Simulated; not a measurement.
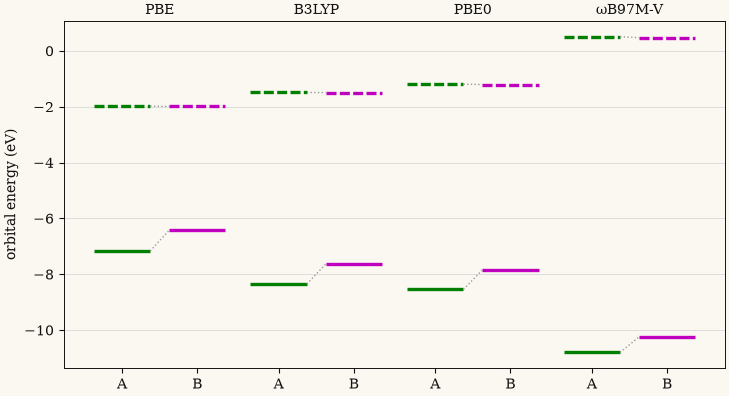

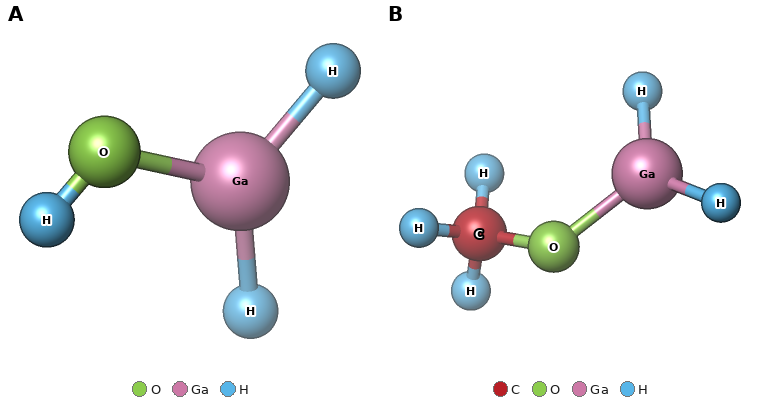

One change: A, GaH₃O (SMILES [OH][GaH2]), becomes B, CH₅GaO (SMILES C[O][GaH2]). H on O is replaced by CH₃. HOMO (solid) and LUMO (dashed) computed in def2-TZVPP at PBE0-D4/def2-TZVP geometries, both minima by their frequencies, gas phase. Empty levels above zero depend strongly on the basis.

Q: What does the change do to HOMO and LUMO?

A: PBE: the HOMO rises by 0.74 eV, the LUMO hardly moves, and the separation goes from 5.19 to 4.44 eV. B3LYP: the HOMO rises by 0.71 eV, the LUMO hardly moves, and the separation goes from 6.86 to 6.14 eV. PBE0: the HOMO rises by 0.69 eV, the LUMO falls by 0.02 eV, and the separation goes from 7.35 to 6.64 eV. ωB97M-V: the HOMO rises by 0.55 eV, the LUMO falls by 0.04 eV, and the separation goes from 11.31 to 10.72 eV.

Q: Do the functionals agree on the effect?

A: They agree on the direction for both levels; the HOMO shift lies between 0.55 and 0.74 eV and the LUMO shift between −0.04 and −0.01 eV, while the separations themselves differ by up to 6.3 eV between functionals.
